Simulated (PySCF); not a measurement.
# GaH5OSi: NMR shifts at several levels of theory

Aim: compute the NMR shifts of GaH5OSi (`[SiH3][O][GaH2]`) at several levels, and see how far they spread and what each costs.

The runs use PySCF 2.14.0, with density-fitted response routines of our own; the level of theory stands in each step. All values are computed, except where a source is named. Atoms are numbered from 0 throughout.

1 further run of the same task is left out (for a known fault of the program).

**1. Starting geometry**

8 atoms, charge 0, multiplicity 1; geometry from: GFN2-xTB. The atoms were then displaced at random by about 0.01 Å, so the start is not that level's minimum.

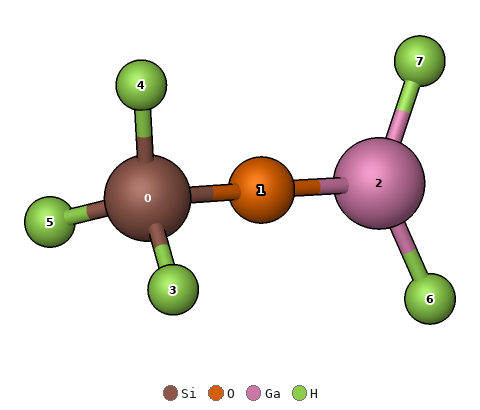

As it starts; silicon brown, oxygen orange, gallium pink, hydrogen green, atoms numbered; sticks join atoms by distance.

**2. Relaxing the molecule at PBE0-D3(BJ)/def2-SVP**

The job: settings as JSON, then the geometry in Å.

```
{"job": {"xc": "PBE0", "basis": "def2-SVP", "d3": "d3bj", "grid": 1, "shake": 0.01, "kind": "geom"}, "charge": 0, "multiplicity": 1}
Si     1.430640    -0.423440     0.277930
O     -0.148770     0.044530    -0.012740
Ga    -1.801440     0.505820    -0.317890
H      2.073080    -0.588220    -1.038280
H      2.029550     0.684970     1.018270
H      1.344350    -1.635940     1.044000
H     -2.507360    -0.223720    -1.457780
H     -2.364920     1.616850     0.589520
```

On the command line:

```bash
> OMP_NUM_THREADS=1 python probes_run.py task.json out
```

The driver reads the jobs from task.json and runs them one after another.

The log of the run:

```text
step   0  E = -2291.75250243  max force = 0.037149
step   1  E = -2291.75742999  max force = 0.017380
step   2  E = -2291.75845634  max force = 0.003401
step   3  E = -2291.75851816  max force = 0.001248
step   4  E = -2291.75854820  max force = 0.001680
step   5  E = -2291.75866743  max force = 0.003978
step   6  E = -2291.75885554  max force = 0.006047
step   7  E = -2291.75902738  max force = 0.005750
step   8  E = -2291.75920330  max force = 0.003575
step   9  E = -2291.75933931  max force = 0.002144
step  10  E = -2291.75937365  max force = 0.000853
step  11  E = -2291.75940210  max force = 0.000427
step  12  E = -2291.75940778  max force = 0.000301
optimisation converged
```

It took 32 s on 1 thread of Arm Neoverse V2, shared host; peak memory 0.37 GiB.

The steps of the relaxation:

| step | energy from step 0 (eV) | largest force component (eV/Å) |
| --- | --- | --- |
| 0 | 0.0000 | 1.9103 |
| 1 | -0.1341 | 0.8937 |
| 2 | -0.1620 | 0.1749 |
| 3 | -0.1637 | 0.0642 |
| 4 | -0.1645 | 0.0864 |
| 5 | -0.1678 | 0.2046 |
| 6 | -0.1729 | 0.3109 |
| 7 | -0.1776 | 0.2957 |
| 8 | -0.1823 | 0.1838 |
| 9 | -0.1860 | 0.1102 |
| 10 | -0.1870 | 0.0439 |
| 11 | -0.1877 | 0.0220 |
| 12 | -0.1879 | 0.0155 |

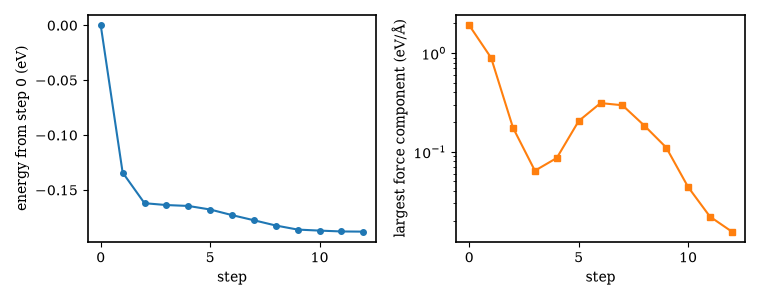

Energy and largest force along the relaxation.

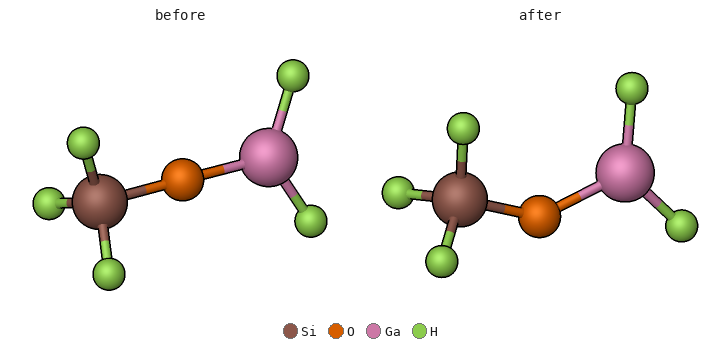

Before and after, at one scale.

Close pairs (by a distance rule), those that changed most:

| bond | before (Å) | after (Å) | change (Å) |
| --- | --- | --- | --- |
| Si0–H5 | 1.437 | 1.496 | +0.059 |
| O1–Ga2 | 1.743 | 1.787 | +0.044 |
| Si0–H4 | 1.461 | 1.500 | +0.038 |
| Ga2–H6 | 1.526 | 1.558 | +0.031 |
| Ga2–H7 | 1.541 | 1.564 | +0.023 |
| Si0–H3 | 1.474 | 1.494 | +0.020 |
| Si0–O1 | 1.673 | 1.653 | -0.020 |

The end geometry stands in the next job.

| at the end point | value |
| --- | --- |
| point group (found at 0.08 Å tolerance) | C1 |
| rotational constants (GHz, main isotopes) | 36.209, 2.031, 1.967 |
| dipole moment (D) | 1.33 |

**3. Nuclear shieldings: PBE0/pcSseg-2**

The job: settings as JSON, then the geometry in Å.

```
{"job": {"kind": "nmr", "xc": "PBE0", "basis": "pcSseg-2", "pop": false}, "charge": 0, "multiplicity": 1}
Si     1.445705    -0.374086     0.324795
O     -0.002743    -0.400818    -0.470351
Ga    -1.580315     0.436857    -0.529703
H      2.565290    -0.487465    -0.658011
H      1.622419     0.899106     1.097444
H      1.535661    -1.518206     1.283983
H     -2.534002    -0.088932    -1.643497
H     -1.793092     1.571249     0.525473
```

Level: GIAO PBE0/pcSseg-2 NMR shielding, non-relativistic, gas phase.

The log of the run:

```text
coarse grid: 31368 points
cycle   1  E = -2292.0591129878  dE = -5.265e-01  |g| = 1.377e+00  |ddm| = 2.018e+00
cycle   2  E = -2291.2643886530  dE =  7.947e-01  |g| = 2.499e+00  |ddm| = 1.496e+00
cycle   3  E = -2292.2159827490  dE = -9.516e-01  |g| = 4.258e-01  |ddm| = 1.277e+00
cycle   4  E = -2292.2471399752  dE = -3.116e-02  |g| = 1.523e-01  |ddm| = 2.372e-01
cycle   5  E = -2292.2490880322  dE = -1.948e-03  |g| = 2.349e-02  |ddm| = 5.731e-02
cycle   6  E = -2292.2491742765  dE = -8.624e-05  |g| = 4.835e-03  |ddm| = 1.799e-02
cycle   7  E = -2292.2491782993  dE = -4.023e-06  |g| = 5.745e-04  |ddm| = 3.708e-03
final grid: 63288 points
cycle   8  E = -2292.2491780394  dE = -4.325e-08  |g| = 6.882e-04  |ddm| = 9.749e-04
cycle   9  E = -2292.2491778858  dE =  1.536e-07  |g| = 1.151e-03  |ddm| = 7.819e-04
cycle  10  E = -2292.2491781138  dE = -2.280e-07  |g| = 1.258e-04  |ddm| = 5.247e-04
cycle  11  E = -2292.2491781163  dE = -2.575e-09  |g| = 2.250e-05  |ddm| = 6.862e-05
cycle  12  E = -2292.2491781164  dE = -4.047e-11  |g| = 5.838e-06  |ddm| = 9.539e-06
converged SCF energy = -2292.2491781164

GIAO shielding tensors (ppm)
atom      isotropic    diamagn.    paramagn.     s11        s22        s33       span
  0 Si     379.674     876.522    -496.848    329.948    337.984    471.089    141.142
  1 O      225.257     392.320    -167.063     81.394    221.335    373.042    291.647
  2 Ga    1351.401    2638.483   -1287.083   1190.706   1281.377   1582.119    391.413
  3 H       26.004      28.253      -2.249     23.074     24.215     30.723      7.649
  4 H       25.924      28.848      -2.923     22.960     24.400     30.413      7.453
  5 H       26.013      28.415      -2.403     23.057     24.158     30.824      7.767
  6 H       25.744      27.335      -1.591     20.247     20.267     36.719     16.472
  7 H       25.605      27.597      -1.993     20.259     20.415     36.140     15.881
```

Wall time 15 s (1 thread of Arm Neoverse V2, shared host); peak memory 0.97 GiB.

The references, computed at this level on geometries of the same kind, shield at (ppm): ¹H TMS 31.25, ²⁹Si TMS 341.3, ¹⁷O H2O 328.2, ⁷¹Ga GaH4- 1718. Their shielding less the atom's gives the shift. The references are single molecules in the gas phase, so shifts against H2O, NH3, PH3, H3PO4 or CFCl3 are not on the usual liquid scales and can be off by tens of ppm. Shifts against hydride references such as AlH4− lie on their own scale. Atoms listed in one row are averaged.

| atoms | environment | σ (ppm) | δ (ppm) |
| --- | --- | --- | --- |
| H6, H7 | hydrogen on a Ga bonded to O | 25.67 | 5.57 |
| H3, H4, H5 | hydrogen on a silicon bonded to O | 25.98 | 5.26 |
| Si0 | silicon bonded to O, 3 H | 379.7 | -38.4 |
| O1 | oxygen bonded to Ga, Si | 225.3 | 102.9 |
| Ga2 | Ga bonded to O, 2 H | 1351 | 366 |

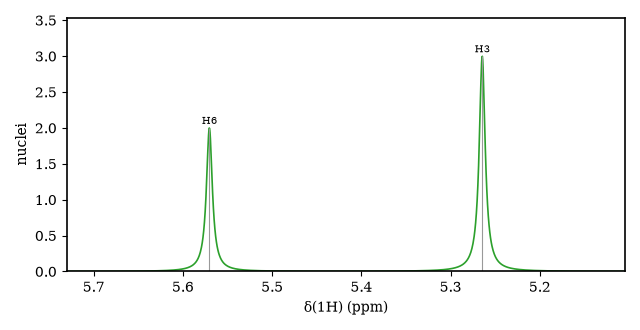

¹H lines at the computed shifts, without couplings. Lines are broadened to a width of 0.01 ppm (Lorentzian).

**4. NMR shieldings: mPW1PW91/pcSseg-2**

Settings changed since step 3:

```diff
@@ -1,2 +1,2 @@
-{"job": {"kind": "nmr", "xc": "PBE0", "basis": "pcSseg-2", "pop": false}, "charge": 0, "multiplicity": 1}
+{"job": {"kind": "nmr", "xc": "mPW1PW91", "basis": "pcSseg-2", "pop": false}, "charge": 0, "multiplicity": 1}
 Si     1.445705    -0.374086     0.324795
```

Level: GIAO mPW1PW91/pcSseg-2 NMR shielding, non-relativistic, gas phase.

The log of the run:

```text
coarse grid: 31368 points
cycle   1  E = -2292.6701508454  dE = -5.236e-01  |g| = 1.372e+00  |ddm| = 2.015e+00
cycle   2  E = -2291.8548137929  dE =  8.153e-01  |g| = 2.511e+00  |ddm| = 1.516e+00
cycle   3  E = -2292.8295910277  dE = -9.748e-01  |g| = 4.210e-01  |ddm| = 1.296e+00
cycle   4  E = -2292.8599537099  dE = -3.036e-02  |g| = 1.566e-01  |ddm| = 2.370e-01
cycle   5  E = -2292.8620016124  dE = -2.048e-03  |g| = 2.365e-02  |ddm| = 5.823e-02
cycle   6  E = -2292.8620897621  dE = -8.815e-05  |g| = 5.054e-03  |ddm| = 1.819e-02
cycle   7  E = -2292.8620941373  dE = -4.375e-06  |g| = 6.094e-04  |ddm| = 3.858e-03
final grid: 63288 points
cycle   8  E = -2292.8620870235  dE = -3.876e-08  |g| = 7.410e-04  |ddm| = 1.035e-03
cycle   9  E = -2292.8620868373  dE =  1.862e-07  |g| = 1.258e-03  |ddm| = 8.433e-04
cycle  10  E = -2292.8620871105  dE = -2.732e-07  |g| = 1.256e-04  |ddm| = 5.674e-04
cycle  11  E = -2292.8620871130  dE = -2.476e-09  |g| = 2.338e-05  |ddm| = 6.776e-05
cycle  12  E = -2292.8620871130  dE = -4.502e-11  |g| = 6.040e-06  |ddm| = 9.877e-06
converged SCF energy = -2292.8620871130

GIAO shielding tensors (ppm)
atom      isotropic    diamagn.    paramagn.     s11        s22        s33       span
  0 Si     379.107     876.641    -497.534    330.092    338.109    469.121    139.029
  1 O      225.633     392.371    -166.738     82.864    222.358    371.678    288.815
  2 Ga    1349.528    2638.930   -1289.402   1189.665   1279.423   1579.497    389.832
  3 H       26.097      28.334      -2.237     23.172     24.311     30.809      7.637
  4 H       26.017      28.936      -2.919     23.051     24.504     30.496      7.445
  5 H       26.105      28.499      -2.394     23.155     24.254     30.905      7.750
  6 H       25.802      27.364      -1.563     20.308     20.327     36.770     16.462
  7 H       25.665      27.667      -2.002     20.316     20.481     36.197     15.882
```

It took 15 s on 1 thread of Arm Neoverse V2, shared host; peak memory 0.97 GiB.

This run: δ Si0 -39.1, O1 101.5, Ga2 361, H6 5.56, H3 5.22 ppm (means over like atoms).

**5. Nuclear shieldings: WP04/pcSseg-2**

Settings changed since step 4:

```diff
@@ -1,2 +1,2 @@
-{"job": {"kind": "nmr", "xc": "mPW1PW91", "basis": "pcSseg-2", "pop": false}, "charge": 0, "multiplicity": 1}
+{"job": {"kind": "nmr", "xc": "WP04", "basis": "pcSseg-2", "pop": false}, "charge": 0, "multiplicity": 1}
 Si     1.445705    -0.374086     0.324795
```

Method: GIAO WP04/pcSseg-2 NMR shielding, non-relativistic, gas phase.

The log of the run:

```text
coarse grid: 31368 points
cycle   1  E = -2307.9934018195  dE = -4.537e-01  |g| = 1.253e+00  |ddm| = 2.020e+00
cycle   2  E = -2305.7346560946  dE =  2.259e+00  |g| = 3.117e+00  |ddm| = 2.415e+00
cycle   3  E = -2308.2246066816  dE = -2.490e+00  |g| = 2.816e-01  |ddm| = 2.239e+00
cycle   4  E = -2308.2466890101  dE = -2.208e-02  |g| = 8.194e-02  |ddm| = 3.001e-01
cycle   5  E = -2308.2481080799  dE = -1.419e-03  |g| = 4.251e-02  |ddm| = 8.096e-02
cycle   6  E = -2308.2482228195  dE = -1.147e-04  |g| = 1.226e-02  |ddm| = 1.386e-02
cycle   7  E = -2308.2482389489  dE = -1.613e-05  |g| = 2.266e-03  |ddm| = 6.811e-03
cycle   8  E = -2308.2482396544  dE = -7.055e-07  |g| = 5.150e-04  |ddm| = 1.676e-03
final grid: 63288 points
cycle   9  E = -2308.2482379000  dE = -2.040e-08  |g| = 9.358e-04  |ddm| = 1.604e-03
cycle  10  E = -2308.2482376246  dE =  2.754e-07  |g| = 1.735e-03  |ddm| = 1.065e-03
cycle  11  E = -2308.2482380021  dE = -3.776e-07  |g| = 1.894e-04  |ddm| = 6.850e-04
cycle  12  E = -2308.2482380067  dE = -4.512e-09  |g| = 2.562e-05  |ddm| = 7.370e-05
cycle  13  E = -2308.2482380068  dE = -1.637e-10  |g| = 2.185e-06  |ddm| = 2.347e-05
converged SCF energy = -2308.2482380068

GIAO shielding tensors (ppm)
atom      isotropic    diamagn.    paramagn.     s11        s22        s33       span
  0 Si     377.406     878.519    -501.112    336.449    344.769    451.000    114.551
  1 O      226.082     395.866    -169.783    102.558    232.965    342.724    240.166
  2 Ga    1391.818    2644.555   -1252.737   1247.788   1310.651   1617.016    369.228
  3 H       27.197      29.091      -1.894     24.327     25.437     31.827      7.500
  4 H       27.105      29.894      -2.789     24.158     25.669     31.487      7.329
  5 H       27.193      29.327      -2.134     24.320     25.385     31.875      7.555
  6 H       26.805      28.280      -1.475     21.352     21.467     37.597     16.245
  7 H       26.661      28.596      -1.935     21.292     21.607     37.083     15.791
```

It took 16 s on 1 thread of Arm Neoverse V2, shared host; peak memory 0.97 GiB.

Key values: δ Si0 -49.4, O1 88.0, Ga2 275, H6 4.88, H3 4.45 ppm (means over like atoms).

**6. Shielding tensors: B97-2/pcSseg-2**

Settings changed since step 5:

```diff
@@ -1,2 +1,2 @@
-{"job": {"kind": "nmr", "xc": "WP04", "basis": "pcSseg-2", "pop": false}, "charge": 0, "multiplicity": 1}
+{"job": {"kind": "nmr", "xc": "B97-2", "basis": "pcSseg-2", "pop": false}, "charge": 0, "multiplicity": 1}
 Si     1.445705    -0.374086     0.324795
```

Method: GIAO B97-2/pcSseg-2 NMR shielding, non-relativistic, gas phase.

The log of the run:

```text
coarse grid: 31368 points
cycle   1  E = -2293.0127159955  dE = -5.262e-01  |g| = 1.268e+00  |ddm| = 2.019e+00
cycle   2  E = -2292.0748122168  dE =  9.379e-01  |g| = 2.505e+00  |ddm| = 1.598e+00
cycle   3  E = -2293.1642419085  dE = -1.089e+00  |g| = 4.004e-01  |ddm| = 1.395e+00
cycle   4  E = -2293.1918262465  dE = -2.758e-02  |g| = 1.805e-01  |ddm| = 2.474e-01
cycle   5  E = -2293.1945088050  dE = -2.683e-03  |g| = 2.659e-02  |ddm| = 6.279e-02
cycle   6  E = -2293.1946172342  dE = -1.084e-04  |g| = 5.998e-03  |ddm| = 2.026e-02
cycle   7  E = -2293.1946233316  dE = -6.097e-06  |g| = 8.340e-04  |ddm| = 4.520e-03
final grid: 63288 points
cycle   8  E = -2293.1946333704  dE =  3.063e-09  |g| = 1.123e-03  |ddm| = 1.354e-03
cycle   9  E = -2293.1946328192  dE =  5.511e-07  |g| = 2.063e-03  |ddm| = 1.398e-03
cycle  10  E = -2293.1946335889  dE = -7.697e-07  |g| = 1.583e-04  |ddm| = 9.398e-04
cycle  11  E = -2293.1946335927  dE = -3.805e-09  |g| = 2.378e-05  |ddm| = 9.312e-05
cycle  12  E = -2293.1946335927  dE = -3.911e-11  |g| = 7.887e-06  |ddm| = 1.169e-05
converged SCF energy = -2293.1946335927

GIAO shielding tensors (ppm)
atom      isotropic    diamagn.    paramagn.     s11        s22        s33       span
  0 Si     388.171     876.739    -488.568    340.726    348.705    475.082    134.356
  1 O      227.018     392.727    -165.709     88.052    224.850    368.153    280.101
  2 Ga    1364.489    2639.691   -1275.203   1211.428   1290.387   1591.652    380.224
  3 H       26.236      28.439      -2.203     23.312     24.458     30.939      7.626
  4 H       26.150      29.074      -2.924     23.187     24.642     30.620      7.433
  5 H       26.241      28.617      -2.376     23.293     24.399     31.031      7.737
  6 H       25.932      27.516      -1.585     20.452     20.483     36.860     16.408
  7 H       25.787      27.801      -2.014     20.444     20.626     36.290     15.846
```

Wall time 15 s (1 thread of Arm Neoverse V2, shared host); peak memory 0.97 GiB.

Key values: δ Si0 -40.6, O1 99.2, Ga2 349, H6 5.50, H3 5.15 ppm (means over like atoms).

**7. Shielding tensors: BHandHLYP/pcSseg-2**

Settings changed since step 6:

```diff
@@ -1,2 +1,2 @@
-{"job": {"kind": "nmr", "xc": "B97-2", "basis": "pcSseg-2", "pop": false}, "charge": 0, "multiplicity": 1}
+{"job": {"kind": "nmr", "xc": "BHandHLYP", "basis": "pcSseg-2", "pop": false}, "charge": 0, "multiplicity": 1}
 Si     1.445705    -0.374086     0.324795
```

Level: GIAO BHandHLYP/pcSseg-2 NMR shielding, non-relativistic, gas phase.

The log of the run:

```text
coarse grid: 31368 points
cycle   1  E = -2292.4952043479  dE = -6.199e-01  |g| = 1.167e+00  |ddm| = 1.971e+00
cycle   2  E = -2292.2849263852  dE =  2.103e-01  |g| = 1.611e+00  |ddm| = 9.960e-01
cycle   3  E = -2292.6434092692  dE = -3.585e-01  |g| = 1.602e-01  |ddm| = 6.914e-01
cycle   4  E = -2292.6473983582  dE = -3.989e-03  |g| = 8.604e-02  |ddm| = 9.910e-02
cycle   5  E = -2292.6481032161  dE = -7.049e-04  |g| = 7.796e-03  |ddm| = 2.900e-02
cycle   6  E = -2292.6481120800  dE = -8.864e-06  |g| = 1.762e-03  |ddm| = 5.815e-03
final grid: 63288 points
cycle   7  E = -2292.6481105140  dE = -5.515e-07  |g| = 9.337e-04  |ddm| = 2.184e-03
cycle   8  E = -2292.6481106138  dE = -9.974e-08  |g| = 5.340e-04  |ddm| = 9.235e-04
cycle   9  E = -2292.6481106532  dE = -3.940e-08  |g| = 6.766e-05  |ddm| = 3.416e-04
cycle  10  E = -2292.6481106539  dE = -7.199e-10  |g| = 3.425e-05  |ddm| = 4.326e-05
cycle  11  E = -2292.6481106542  dE = -3.265e-10  |g| = 5.636e-06  |ddm| = 3.189e-05
converged SCF energy = -2292.6481106542

GIAO shielding tensors (ppm)
atom      isotropic    diamagn.    paramagn.     s11        s22        s33       span
  0 Si     390.432     875.032    -484.600    345.778    353.238    472.280    126.502
  1 O      239.617     394.089    -154.472    109.943    233.875    375.032    265.089
  2 Ga    1413.669    2637.926   -1224.257   1251.788   1338.885   1650.334    398.545
  3 H       26.516      28.447      -1.931     23.573     24.708     31.268      7.696
  4 H       26.471      28.995      -2.524     23.463     25.019     30.931      7.468
  5 H       26.535      28.589      -2.054     23.570     24.677     31.359      7.788
  6 H       26.223      27.510      -1.287     20.643     20.821     37.205     16.562
  7 H       26.114      27.724      -1.610     20.667     21.051     36.623     15.956
```

It took 15 s on 1 thread of Arm Neoverse V2, shared host; peak memory 0.96 GiB.

This run: δ Si0 -44.7, O1 87.0, Ga2 332, H6 5.28, H3 4.94 ppm (means over like atoms).

**8. Shielding tensors: CAM-B3LYP/pcSseg-2**

Settings changed since step 7:

```diff
@@ -1,2 +1,2 @@
-{"job": {"kind": "nmr", "xc": "BHandHLYP", "basis": "pcSseg-2", "pop": false}, "charge": 0, "multiplicity": 1}
+{"job": {"kind": "nmr", "xc": "CAM-B3LYP", "basis": "pcSseg-2", "pop": false}, "charge": 0, "multiplicity": 1}
 Si     1.445705    -0.374086     0.324795
```

Level: GIAO CAM-B3LYP/pcSseg-2 NMR shielding, non-relativistic, gas phase.

The log of the run:

```text
coarse grid: 31368 points
cycle   1  E = -2292.6307951460  dE = -5.761e-01  |g| = 1.391e+00  |ddm| = 1.978e+00
cycle   2  E = -2292.2505402159  dE =  3.803e-01  |g| = 2.104e+00  |ddm| = 1.178e+00
cycle   3  E = -2292.8175013536  dE = -5.670e-01  |g| = 2.200e-01  |ddm| = 8.534e-01
cycle   4  E = -2292.8247370490  dE = -7.236e-03  |g| = 1.219e-01  |ddm| = 1.313e-01
cycle   5  E = -2292.8261848709  dE = -1.448e-03  |g| = 1.136e-02  |ddm| = 3.985e-02
cycle   6  E = -2292.8262035750  dE = -1.870e-05  |g| = 2.660e-03  |ddm| = 8.571e-03
cycle   7  E = -2292.8262051099  dE = -1.535e-06  |g| = 2.837e-04  |ddm| = 2.807e-03
final grid: 63288 points
cycle   8  E = -2292.8262043725  dE = -1.100e-07  |g| = 1.423e-04  |ddm| = 7.692e-04
cycle   9  E = -2292.8262043799  dE = -7.465e-09  |g| = 1.485e-04  |ddm| = 1.940e-04
cycle  10  E = -2292.8262043818  dE = -1.885e-09  |g| = 3.691e-05  |ddm| = 4.891e-05
cycle  11  E = -2292.8262043823  dE = -4.657e-10  |g| = 9.680e-06  |ddm| = 4.059e-05
converged SCF energy = -2292.8262043823

GIAO shielding tensors (ppm)
atom      isotropic    diamagn.    paramagn.     s11        s22        s33       span
  0 Si     372.224     875.829    -503.605    322.658    330.881    463.133    140.475
  1 O      223.363     393.303    -169.940     80.756    216.140    373.191    292.435
  2 Ga    1321.396    2638.233   -1316.837   1135.259   1270.213   1558.716    423.457
  3 H       26.187      28.280      -2.093     23.293     24.406     30.864      7.571
  4 H       26.121      28.791      -2.670     23.183     24.628     30.551      7.368
  5 H       26.204      28.407      -2.203     23.287     24.355     30.969      7.682
  6 H       25.837      27.295      -1.458     20.340     20.390     36.782     16.443
  7 H       25.715      27.461      -1.746     20.373     20.569     36.202     15.829
```

Wall time 21 s (1 thread of Arm Neoverse V2, shared host); peak memory 0.99 GiB.

This run: δ Si0 -43.3, O1 106.4, Ga2 385, H6 5.56, H3 5.17 ppm (means over like atoms).

**9. NMR shieldings: wB97X-D/pcSseg-2**

Settings changed since step 8:

```diff
@@ -1,2 +1,2 @@
-{"job": {"kind": "nmr", "xc": "CAM-B3LYP", "basis": "pcSseg-2", "pop": false}, "charge": 0, "multiplicity": 1}
+{"job": {"kind": "nmr", "xc": "wB97X-D", "basis": "pcSseg-2", "pop": false}, "charge": 0, "multiplicity": 1}
 Si     1.445705    -0.374086     0.324795
```

With the program's defaults for keys left out, this is: GIAO wB97X-D/pcSseg-2 NMR shielding, non-relativistic, gas phase.

The log of the run:

```text
coarse grid: 31368 points
cycle   1  E = -2292.5641569739  dE = -6.083e-01  |g| = 1.335e+00  |ddm| = 1.963e+00
cycle   2  E = -2292.3196448005  dE =  2.445e-01  |g| = 1.859e+00  |ddm| = 1.054e+00
cycle   3  E = -2292.7496654478  dE = -4.300e-01  |g| = 1.385e-01  |ddm| = 6.948e-01
cycle   4  E = -2292.7525770434  dE = -2.912e-03  |g| = 9.094e-02  |ddm| = 9.761e-02
cycle   5  E = -2292.7534633342  dE = -8.863e-04  |g| = 9.613e-03  |ddm| = 3.101e-02
cycle   6  E = -2292.7534821221  dE = -1.879e-05  |g| = 2.613e-03  |ddm| = 1.020e-02
cycle   7  E = -2292.7534839473  dE = -1.825e-06  |g| = 3.517e-04  |ddm| = 3.477e-03
final grid: 63288 points
cycle   8  E = -2292.7535902056  dE = -1.187e-06  |g| = 5.609e-04  |ddm| = 2.391e-03
cycle   9  E = -2292.7535902119  dE = -6.295e-09  |g| = 6.330e-04  |ddm| = 4.949e-04
cycle  10  E = -2292.7535902632  dE = -5.130e-08  |g| = 8.845e-05  |ddm| = 2.396e-04
cycle  11  E = -2292.7535902657  dE = -2.501e-09  |g| = 2.186e-05  |ddm| = 8.327e-05
cycle  12  E = -2292.7535902659  dE = -2.492e-10  |g| = 9.912e-06  |ddm| = 3.366e-05
converged SCF energy = -2292.7535902659

GIAO shielding tensors (ppm)
atom      isotropic    diamagn.    paramagn.     s11        s22        s33       span
  0 Si     380.766     876.224    -495.458    332.053    340.308    469.936    137.882
  1 O      226.193     392.492    -166.299     83.847    221.332    373.400    289.553
  2 Ga    1334.179    2638.728   -1304.548   1153.191   1280.968   1568.379    415.188
  3 H       26.193      28.329      -2.136     23.288     24.403     30.887      7.600
  4 H       26.107      28.896      -2.789     23.138     24.614     30.568      7.430
  5 H       26.202      28.476      -2.273     23.274     24.350     30.982      7.708
  6 H       25.865      27.343      -1.478     20.371     20.409     36.815     16.444
  7 H       25.738      27.599      -1.861     20.374     20.591     36.248     15.875
```

Run time: 21 s. Hardware: 1 thread of Arm Neoverse V2, shared host; peak memory 1 GiB.

Key values: δ Si0 -40.1, O1 100.6, Ga2 378, H6 5.55, H3 5.19 ppm (means over like atoms).

(Part 1 of 2 ends here.)
